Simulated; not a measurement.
**Co(0001) / 4 layers hBN / Co(0001): current against voltage**

How does Co(0001) / 4 layers hBN / Co(0001) conduct as the bias rises, and where does the voltage fall?

Main program and level: unnamed code; plane-wave DFT, PBE+D3(BJ), PAW files, collinear spin; relaxation of a short slab with its lowest layers held; PAW set soft_1, in the first sound run; inputs show where later runs differ.

## (1) Set-up

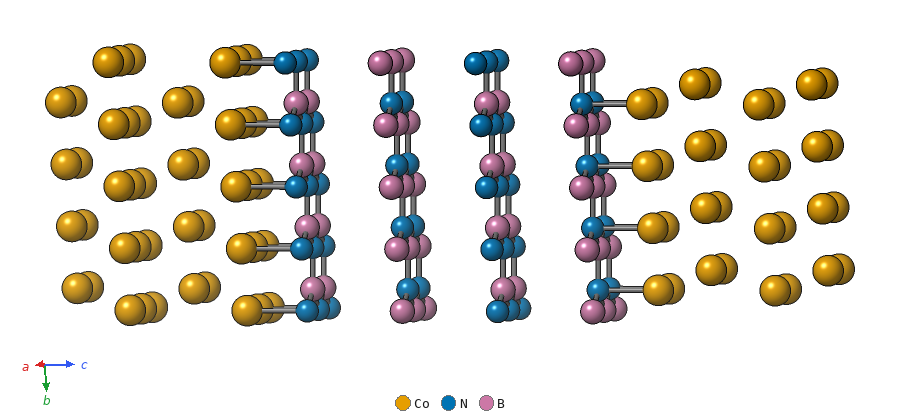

The cell as given, from the side, with the c axis across the page (cobalt orange, nitrogen blue, boron pink). 2×4×1 cells are drawn. Bonds to atoms that aren't drawn are left out. Some periodic images of atoms are drawn too.

The cell holds 16 atoms: 8 Co, 4 N and 4 B. Cell: a = 2.505 Å, b = 2.505 Å, c = 41.458 Å, α = 90.0°, β = 90.0°, γ = 120.0°. It derives from BN and Co. Vacuum lies along c.

Structure file:

```cif
data_structure
_symmetry_space_group_name_H-M 'P 1'
_symmetry_Int_Tables_number 1
_cell_length_a 2.5054
_cell_length_b 2.5054
_cell_length_c 41.4579
_cell_angle_alpha 90.000
_cell_angle_beta 90.000
_cell_angle_gamma 120.000
_cell_volume 225.37
loop_
_atom_site_label
_atom_site_type_symbol
_atom_site_fract_x
_atom_site_fract_y
_atom_site_fract_z
_atom_site_occupancy
Co1 Co 0.33333 0.66667 0.14473 1
Co2 Co 0.00000 0.00000 0.19404 1
Co3 Co 0.33333 0.66667 0.24336 1
Co4 Co 0.00000 0.00000 0.29268 1
N5 N 0.00000 0.00000 0.34334 1
B6 B 0.33333 0.66667 0.34334 1
N7 N 0.33333 0.66667 0.42366 1
B8 B 0.00000 0.00000 0.42366 1
N9 N 0.00000 0.00000 0.50398 1
B10 B 0.33333 0.66667 0.50398 1
N11 N 0.33333 0.66667 0.58430 1
B12 B 0.00000 0.00000 0.58430 1
Co13 Co 0.33333 0.66667 0.63496 1
Co14 Co 0.66667 0.33333 0.68427 1
Co15 Co 0.33333 0.66667 0.73359 1
Co16 Co 0.66667 0.33333 0.78291 1
```

## (2) Relaxing the junction's middle

The distances at the junction aren't known in advance. A short slab of four layers a side finds them cheaply; its lowest layers are held. D3(BJ) dispersion is added in case the barrier binds weakly; it also acts between the metal's atoms, where it tends to overbind.

The input, input.yaml:

```yaml
crystal:
  lattice:
    - [2.5054, 0.0, 0.0]
    - [-1.2527, 2.1697400466, 0.0]
    - [0.0, 0.0, 41.4579]
  atoms:
    - { symbol: Co, position: [0.3333333333, 0.6666666667, 0.1447251308], spin: 2.0 }
    - { symbol: Co, position: [0.0, 0.0, 0.1940438372], spin: 2.0 }
    - { symbol: Co, position: [0.3333333333, 0.6666666667, 0.2433625437], spin: 2.0 }
    - { symbol: Co, position: [0.0, 0.0, 0.2926812501], spin: 2.0 }
    - { symbol: "N", position: [0.0, 0.0, 0.3433350459] }
    - { symbol: B, position: [0.3333333333, 0.6666666667, 0.3433350459] }
    - { symbol: "N", position: [0.3333333333, 0.6666666667, 0.4236574935] }
    - { symbol: B, position: [0.0, 0.0, 0.4236574935] }
    - { symbol: "N", position: [0.0, 0.0, 0.5039799411] }
    - { symbol: B, position: [0.3333333333, 0.6666666667, 0.5039799411] }
    - { symbol: "N", position: [0.3333333333, 0.6666666667, 0.5843023887] }
    - { symbol: B, position: [0.0, 0.0, 0.5843023887] }
    - { symbol: Co, position: [0.3333333333, 0.6666666667, 0.6349561845], spin: 2.0 }
    - { symbol: Co, position: [0.6666666667, 0.3333333333, 0.6842748909], spin: 2.0 }
    - { symbol: Co, position: [0.3333333333, 0.6666666667, 0.7335935974], spin: 2.0 }
    - { symbol: Co, position: [0.6666666667, 0.3333333333, 0.7829123038], spin: 2.0 }
magnetization:
  spin_polarized: true
kpoints:
  mp_grid: { grid: [12, 12, 1] }
hamiltonian:
  xc: pbe
  dispersion: d3bj
  pseudopotentials: { kind: paw, paw: { folder: soft_1 } }
scf:
  occupations: { method: fermi_dirac, width: 0.1 }
relax:
  f_tol: 0.03
  max_steps: 80
  constraints: [{ sites: [0, 1] }]
output:
  write_potential: true
  write_density: true
  volumetric_format: npy
```

Command:

```bash
$ dft run input.yaml --threads 4 --pin off --max-ram 15360MiB --backend cpu --events-out ev --progress --plain --runs-dir out
```

Numbers of over 12 decimals in the logs are rounded to 6 here.

The log of the run:

```text
Engine: dft, aarch64-unknown-linux-gnu
Pseudopotentials: kind: paw
Pseudopotential: Co, paw, valence charge 17, recommended cutoff 420 eV (normal), soft_1/Co.paw
Pseudopotential: N, paw, valence charge 5, recommended cutoff 420 eV (normal), soft_1/N.paw
Pseudopotential: B, paw, valence charge 3, recommended cutoff 420 eV (normal), soft_1/B.paw
Functional definition: PBE
  parameter kappa = 0.804
  parameter beta = 0.066725
  exchange = pbe_x(kappa = kappa, mu = beta*pi^2/3)
  correlation = pbe_c(beta = beta)
Crystal: 16 atoms, lattice volume = 225.368 Å³
Basis set: ecut = 420 eV, 4381 PW (Γ), exchange–correlation on 36×36×576 points (8 copies of the dense FFT grid, shifted against one another)
Bands: 111, of which v1, the nominal top of the filled ones, is band 84 counted from 1 (83 counted from 0)
Symmetry: 6 space group operations
Space group: P3m1 (ITA 156), of the structure as read, at distance tolerance 6.1e-5 Å
Magnetic group: BNS 156.49 (UNI 1279), of the structure as read, at distance tolerance 6.1e-5 Å
k-points: 19 of 144 (time reversal used)
Non-local potential: Co, projectors of the file, l = 0: 3, l = 1: 2, l = 2: 3, l = 3: 1
Non-local potential: N, projectors of the file, l = 0: 2, l = 1: 2, l = 2: 1
Non-local potential: B, projectors of the file, l = 0: 2, l = 1: 2, l = 2: 1
PAW form: soft (Blöchl's): semilocal exchange-correlation on the pseudo side does not see the compensation charge
PAW one-centre angular grid: Co, 590 points (default); XC on 64 Gauss nodes
PAW one-centre angular grid: N, 110 points (default); XC on 64 Gauss nodes
PAW one-centre angular grid: B, 110 points (default); XC on 64 Gauss nodes
Starting moments: Σ|m| = 16 μB on 8 of 16 sites
Initial wavefunctions: pseudopotential atomic-orbital guess
Functional: x = pbe(κ = 0.804, μ = 0.219515), c = pbe(β = 0.066725)
SCF iter   1: F=—  HF=-43182.498251 eV  |F-HF|=—  |Δ(HF+E_count)|=         —  Δρ=5.79e-2 (↑4.73e-2 ↓5.79e-2)  dr2=2.62e1  dr2_m=4.84e-1  M=14.626 μB ∫|m|=15.354 μB  β_m=0.30  ethr=3.10e-3  ⟨swp⟩=7.1  Hψ=17387  notcnv=0  defer=168
Mixer restart at iter 1: flushing history
preconditioner: auto → LDOS  [metal: Δε(μ)=0.041 eV  Ē_g=9.834 eV  σ=0.100 eV  W_gap=0.10  n_scr=34 (ndim 8)  ℏωp=25.2 eV  f_vac=0.283  D(μ)=7.82/eV (n_scr^D=32)]
spin=Collinear: LDOS preconditioning applied to the charge; magnetization (m = ρ↑ − ρ↓) channel mixes plain (no charge-response kernel on spin).
SCF iter   2: F=—  HF=-43176.134651 eV  |F-HF|=—  |Δ(HF+E_count)|=    6.36e0  Δρ=2.82e-2 (↑2.82e-2 ↓2.32e-2)  dr2=4.48e0  dr2_m=2.76e-1  M=14.421 μB ∫|m|=15.345 μB  β_m=0.37  ethr=3.10e-3  ⟨swp⟩=3.0  Hψ=7799  notcnv=0  defer=377
SCF iter   3: F=—  HF=-43178.143303 eV  |F-HF|=—  |Δ(HF+E_count)|=    2.01e0  Δρ=1.20e-2 (↑1.20e-2 ↓1.13e-2)  dr2=6.81e-1  dr2_m=6.95e-2  M=14.138 μB ∫|m|=15.277 μB  β_m=0.45  ethr=2.66e-3  ⟨swp⟩=2.2  Hψ=6979  notcnv=0  defer=374
SCF iter   4: F=—  HF=-43179.515566 eV  |F-HF|=—  |Δ(HF+E_count)|=    1.37e0  Δρ=8.24e-3 (↑7.96e-3 ↓8.24e-3)  dr2=3.32e-1  dr2_m=1.62e-2  M=13.811 μB ∫|m|=15.156 μB  β_m=0.49  ethr=4.05e-4  ⟨swp⟩=2.2  Hψ=7266  notcnv=0  defer=369
SCF iter   5: F=—  HF=-43179.973958 eV  |F-HF|=—  |Δ(HF+E_count)|=   4.58e-1  Δρ=4.99e-3 (↑1.91e-3 ↓4.99e-3)  dr2=7.47e-2  dr2_m=1.62e-2  M=13.583 μB ∫|m|=15.045 μB  β_m=0.75  ethr=1.98e-4  ⟨swp⟩=2.1  Hψ=6410  notcnv=0  defer=366
SCF iter   6: F=—  HF=-43180.088603 eV  |F-HF|=—  |Δ(HF+E_count)|=         —  Δρ=3.80e-3 (↑2.73e-3 ↓3.80e-3)  dr2=2.40e-2  dr2_m=1.80e-2  M=13.269 μB ∫|m|=14.791 μB  β_m=0.75  ethr=4.45e-5  ⟨swp⟩=2.1  Hψ=6904  notcnv=0  defer=367
SCF iter   7: F=—  HF=-43180.088418 eV  |F-HF|=—  |Δ(HF+E_count)|=   1.85e-4  Δρ=1.41e-3 (↑1.22e-3 ↓1.41e-3)  dr2=1.12e-2  dr2_m=1.53e-3  M=13.232 μB ∫|m|=14.754 μB  β_m=0.79  ethr=1.43e-5  ⟨swp⟩=2.0  Hψ=7511  notcnv=0  defer=367
SCF iter   8: F=—  HF=-43180.090073 eV  |F-HF|=—  |Δ(HF+E_count)|=   1.66e-3  Δρ=1.56e-3 (↑1.56e-3 ↓1.15e-3)  dr2=2.07e-2  dr2_m=2.54e-4  M=13.231 μB ∫|m|=14.749 μB  β_m=0.79  ethr=6.69e-6  ⟨swp⟩=2.3  Hψ=8072  notcnv=0  defer=367
SCF iter   9: F=—  HF=-43180.086725 eV  |F-HF|=—  |Δ(HF+E_count)|=   3.35e-3  Δρ=3.27e-4 (↑3.27e-4 ↓2.93e-4)  dr2=1.31e-3  dr2_m=1.51e-5  M=13.225 μB ∫|m|=14.743 μB  β_m=0.61  ethr=6.69e-6  ⟨swp⟩=3.1  Hψ=8525  notcnv=0  defer=366
SCF iter  10: F=—  HF=-43180.086555 eV  |F-HF|=—  |Δ(HF+E_count)|=   1.70e-4  Δρ=8.33e-5 (↑7.41e-5 ↓8.33e-5)  dr2=2.81e-5  dr2_m=6.42e-6  M=13.222 μB ∫|m|=14.739 μB  β_m=0.60  ethr=7.80e-7  ⟨swp⟩=2.1  Hψ=5766  notcnv=0  defer=366
SCF iter  11: F=—  HF=-43180.086561 eV  |F-HF|=—  |Δ(HF+E_count)|=   6.50e-6  Δρ=3.10e-5 (↑2.31e-5 ↓3.10e-5)  dr2=6.95e-6  dr2_m=1.06e-6  M=13.220 μB ∫|m|=14.737 μB  β_m=0.69  ethr=1.67e-8  ⟨swp⟩=2.5  Hψ=7499  notcnv=0  defer=366
SCF iter  12: F=—  HF=-43180.086562 eV  |F-HF|=—  |Δ(HF+E_count)|=   8.98e-7  Δρ=2.29e-5 (↑1.09e-5 ↓2.29e-5)  dr2=2.34e-5  dr2_m=2.32e-7  M=13.220 μB ∫|m|=14.737 μB  β_m=0.76  ethr=4.14e-9  ⟨swp⟩=2.0  Hψ=5615  notcnv=0  defer=366
SCF iter  13: F=-43180.086560 eV  HF=-43180.086562 eV  |F-HF|=2.77e-6  |Δ(HF+E_count)|=   3.53e-7  Δρ=1.41e-5 (↑7.48e-6 ↓1.41e-5)  dr2=2.86e-6  dr2_m=5.44e-8  M=13.220 μB ∫|m|=14.736 μB  ethr=4.14e-9  ⟨swp⟩=9.9  Hψ=32010  notcnv=0
SCF 1 converged in 13 iterations: F = -43180.086560 eV  dr2 = 2.86e-6
  greatest PAW one-centre occupation: 1.001 electrons in one spin orbital (limit 2), on the Co atom at site 12 (counted from 0), in its partial waves of l = 1
relax step   1: F+E_penalty+E_count = -43180.08655955 eV  Δ(F+E_penalty+E_count) = +0.000e0 eV  max|allowed force component| = 1.327e0 eV/Å  Δτ_max = 0.0000 Å  (13 SCF iters, dr2 threshold 2.25e-5 eV, accepted)
Initial density: handed on by an earlier stage of this run
Starting moments: Σ|m| = 16 μB on 8 of 16 sites; this step starts from the density that it was given
Initial wavefunctions: those handed on with the density
iter 1 solved again at ethr=1.12e-3 eV; its pass at ethr=3.10e-3 eV (dr2=1.88e0 eV) is discarded
SCF iter   1: F=—  HF=-43180.582507 eV  |F-HF|=—  |Δ(HF+E_count)|=         —  Δρ=1.15e-2 (↑1.15e-2 ↓1.10e-2)  dr2=1.87e0  dr2_m=3.23e-2  M=13.159 μB ∫|m|=14.640 μB  β_m=0.30  ethr=1.12e-3  ⟨swp⟩=1.0  Hψ=17453  notcnv=0  defer=339
preconditioner: auto → LDOS  [metal: Δε(μ)=0.007 eV  Ē_g=9.448 eV  σ=0.100 eV  W_gap=0.02  n_scr=34 (ndim 8)  ℏωp=25.2 eV  f_vac=0.331  D(μ)=7.99/eV (n_scr^D=32)]
spin=Collinear: LDOS preconditioning applied to the charge; magnetization (m = ρ↑ − ρ↓) channel mixes plain (no charge-response kernel on spin).
[...]
relax step   7: F+E_penalty+E_count = -43180.39794778 eV  Δ(F+E_penalty+E_count) = -2.959e-3 eV  max|allowed force component| = 5.503e-2 eV/Å  Δτ_max = 0.1944 Å  (13 SCF iters, accepted)
[...]
relax step   8: F+E_penalty+E_count = -43180.39837145 eV  Δ(F+E_penalty+E_count) = -4.237e-4 eV  max|allowed force component| = 1.842e-2 eV/Å  Δτ_max = 0.0594 Å  (9 SCF iters, dr2 threshold 2.62e-6 eV, accepted)
iter 1 solved again at ethr=5.35e-11 eV; its pass at ethr=3.10e-3 eV (dr2=8.98e-8 eV) is discarded
SCF iter   1: F=—  HF=-43180.398372 eV  |F-HF|=—  |Δ(HF+E_count)|=         —  Δρ=2.92e-6 (↑2.65e-6 ↓2.92e-6)  dr2=8.93e-8  dr2_m=4.61e-9  M=13.000 μB ∫|m|=14.448 μB  β_m=0.65  ethr=5.35e-11  ⟨swp⟩=1.1  Hψ=10044  notcnv=0  defer=334
preconditioner: auto → LDOS  [metal: Δε(μ)=0.025 eV  Ē_g=9.508 eV  σ=0.100 eV  W_gap=0.06  n_scr=26 (ndim 8)  ℏωp=25.2 eV  f_vac=0.329  D(μ)=7.52/eV (n_scr^D=32)]
spin=Collinear: LDOS preconditioning applied to the charge; magnetization (m = ρ↑ − ρ↓) channel mixes plain (no charge-response kernel on spin).
SCF iter   2: F=—  HF=-43180.398372 eV  |F-HF|=—  |Δ(HF+E_count)|=   1.34e-8  Δρ=5.57e-6 (↑3.66e-6 ↓5.57e-6)  dr2=2.13e-7  dr2_m=3.73e-9  M=13.000 μB ∫|m|=14.448 μB  β_m=0.30  ethr=5.32e-11  ⟨swp⟩=2.0  Hψ=7412  notcnv=0  defer=334
SCF iter   3: F=—  HF=-43180.398372 eV  |F-HF|=—  |Δ(HF+E_count)|=   9.71e-9  Δρ=3.18e-6 (↑1.02e-6 ↓3.18e-6)  dr2=1.10e-7  dr2_m=3.70e-9  M=13.000 μB ∫|m|=14.448 μB  β_m=0.63  ethr=5.32e-11  ⟨swp⟩=2.0  Hψ=5877  notcnv=0  defer=334
SCF iter   4: F=-43180.398372 eV  HF=-43180.398372 eV  |F-HF|=7.97e-9  |Δ(HF+E_count)|=   7.36e-9  Δρ=1.20e-6 (↑5.21e-7 ↓1.20e-6)  dr2=8.22e-9  dr2_m=3.88e-10  M=13.000 μB ∫|m|=14.448 μB  ethr=5.32e-11  ⟨swp⟩=8.2  Hψ=26074  notcnv=0
SCF 9 converged in 4 iterations: F = -43180.398372 eV  dr2 = 8.22e-9
relax step   9: F+E_penalty+E_count = -43180.39837184 eV  Δ(F+E_penalty+E_count) = -3.936e-7 eV  max|allowed force component| = 1.833e-2 eV/Å  Δτ_max = 0.0000 Å  (4 SCF iters, accepted)
NSCF: frozen V_eff on 19 k-points
the band table was solved once a step of the walk had ended and its energy, with any forces and stress, was formed, with the checks that follow a solve (21706 applications of the Hamiltonian). They found nothing against the state; the energy, forces and stress were not computed again (output.eigenvalues in the input reference)
WARN: The output density's exchange-correlation potential varies sharply where the density is thin. Do not read a vacuum level from v_tot or v_xc, or from such a field of the output density. On a cell that repeats whose density bears no net charge and no dipole along the vacuum's axis use v_es (v_loc + v_h of the components); under efield.dipole_correction with no amplitude use v_es + v_field, which holds any externa [...]
an SCF from antiferromagnetic starting moments (-2.00, -2.00, -2.00, -2.00, 0.00, 0.00, 0.00, 0.00, 0.00, 0.00, 0.00, 0.00, 2.00, 2.00, 2.00, 2.00 Bohr magnetons, atom by atom) was not made, so that it is not known whether that order lies lower: the deck asks for what bars it, or types moments that do (magnetization.spin_polarized, in the input reference, names some of the keys), or the run goes by scf.lower_state_search: light, the default, which as a rule tries one only behind a close that has lost an order of both signs, or on which an open d or half-filled 4f shell of a PAW file has lost a moment that was set nearer to Hund's than to what is left; [rest of the remark cut]
SCF converged after 4 iterations
Magnetization: 12.9999 μB (90.5000 up, 77.5000 down)
Absolute magnetization: 14.4633 μB (∫|ρ↑−ρ↓|, with the PAW one-centre terms)
Spin contamination: 0.2859 ħ² per cell (⟨S²⟩ above its minimum at these occupations)
Per-site moments (μB) at R_I (Å): [(1.806025, 1.033141), (1.735235, 1.018585), (1.687360, 0.993035), (1.579774, 0.872312), (0.00611666, 0.598805), (-0.00983706, 0.598805), (0.000429329, 0.596679), (-5.772844222307469e-5, 0.596679), (0.000434219, 0.596679), (-3.0945839593801956e-5, 0.596679), (0.00873879, 0.598760), (-0.00926615, 0.598760), (1.590400, 0.872104), (1.685392, 0.993059), (1.720478, 0.997720), (1.775961, 0.997720)]
Free energy (F): -43180.398372 eV
Harris-Foulkes:  -43180.398372 eV  (|F-HF|=7.97e-9)
Internal energy: -43180.146647 eV  (E = F + TS)
E sigma→0 (E₀):  -43180.272509 eV
Entropy (-TS):   -0.251725 eV (-15.733 meV/atom)
Fermi energy:    8.042709 eV
--- Per-component energies (eV) ---
  E_band       = -3454.339591
  E_kinetic    = 3063.583282
  E_local      = -269300.066432  (includes V_loc(G=0)·N_el)
  E_nonlocal   = 3652.553225
  E_hartree    = 132533.763989
  E_xc         = -1105.098481
  E_vxc        = -1402.636528  (∫ρ·V_xc dr)
  E_paw        = -13404.250330  (= ΣΔE_a)
  E_vpaw       = -4535.313894  (= ΣTr[D̂ρ^β])
  E_aug_tail   = 0.003367  (compensation charges beyond the density's cutoff)
  E_ewald      = 101383.470879
  E_disp       = -4.106145  (pairwise vdW)
  E_smearing   = -0.251725  (= −TS)
  E_closure    = 0.000000  (closes the sum)
  Σ components = -43180.398372   (vs F -43180.398372, Δ=0.00e0)
--- Forces (eV/Å), atoms counted from 1 ---
  atom   1  Co     0.00000000     0.00000000     0.57210574
  atom   2  Co    -0.00000000     0.00000000    -0.56834354
  atom   3  Co    -0.00000000    -0.00000000    -0.00301592
  atom   4  Co     0.00000000     0.00000000     0.00904599
  atom   5  N      0.00000000    -0.00000000    -0.00295263
  atom   6  B      0.00000000     0.00000000    -0.00767661
  atom   7  N      0.00000000     0.00000000    -0.00043921
  atom   8  B      0.00000000    -0.00000000     0.00043508
  atom   9  N      0.00000000    -0.00000000    -0.00174674
  atom  10  B      0.00000000     0.00000000    -0.00050371
  atom  11  N      0.00000000     0.00000000    -0.00099117
  atom  12  B      0.00000000    -0.00000000     0.00581157
  atom  13  Co     0.00000000    -0.00000000     0.00212538
  atom  14  Co    -0.00000000    -0.00000000    -0.01832769
  atom  15  Co     0.00000000     0.00000000     0.01588637
  atom  16  Co     0.00000000     0.00000000    -0.00142632
  max |Σ_I F_I| component: 1.34e-5 eV/Å
--- Band table (eV; the first three rows and the last of 38) ---
  k-point 0 ↑: bands = [... 80 lower, 6.2081, 6.2081, 6.6281, 6.6281, 6.6344, 6.6344, 6.9700, 6.9700, ... 23 higher]
  k-point 1 ↑: bands = [... 80 lower, 6.1726, 6.1784, 6.4843, 6.5522, 6.6040, 6.6123, 6.7696, 6.7944, ... 23 higher]
  k-point 2 ↑: bands = [... 80 lower, 6.2003, 6.2230, 6.2531, 6.3236, 6.5660, 6.5832, 6.8453, 6.8607, ... 23 higher]
  k-point 18 ↓: bands = [... 80 lower, 8.7844, 8.8901, 8.9975, 9.0112, 9.0224, 9.0424, 9.1706, 9.1908, ... 23 higher]
--- Relaxed structure (9 steps of the walk, 9 accepted, 0 SCFs on fresh bases) ---
  F+E_penalty+E_count = -43180.39837184 eV   max|allowed force component| = 1.833e-2 eV/Å
  atoms:
    - { symbol: Co, position: [0.333333, 0.666667, 0.1447251308] }
    - { symbol: Co, position: [-9.25185853800444e-18, -2.0816681711721682e-17, 0.1940438372] }
    - { symbol: Co, position: [0.333333, 0.666667, 0.242316] }
    - { symbol: Co, position: [-1.902431732821907e-17, -2.3608812794640098e-17, 0.288733] }
    - { symbol: N, position: [-1.8146962243126824e-17, -2.3358139913185116e-17, 0.339741] }
    - { symbol: B, position: [0.333333, 0.666667, 0.336792] }
    - { symbol: N, position: [0.333333, 0.666667, 0.415704] }
    - { symbol: B, position: [-2.896023459619236e-17, -2.6447646299776087e-17, 0.415694] }
    - { symbol: N, position: [-3.1353455077638643e-17, -2.713142358018786e-17, 0.495050] }
    - { symbol: B, position: [0.333333, 0.666667, 0.495061] }
    - { symbol: N, position: [0.333333, 0.666667, 0.570878] }
    - { symbol: B, position: [-3.525652431588941e-17, -2.824658621968907e-17, 0.573795] }
    - { symbol: Co, position: [0.333333, 0.666667, 0.621874] }
    - { symbol: Co, position: [0.666667, 0.333333, 0.668292] }
    - { symbol: Co, position: [0.333333, 0.666667, 0.716790] }
    - { symbol: Co, position: [0.666667, 0.333333, 0.763549] }
```

It took 4.7 min on 4 threads of Arm Neoverse V2, shared host; peak memory 1.4 GiB.

(Part 1 of 4 ends here.)

[Logs are printed without paths, hosts, clocks, repeated set-up lines and the standing remarks that a program may print on its own settings, such as how far it seeks lower states.]

[Hosts, paths, dates, database ids (printed as entryN), source tags and the programs' standing remarks are cut or masked in the printed files.]
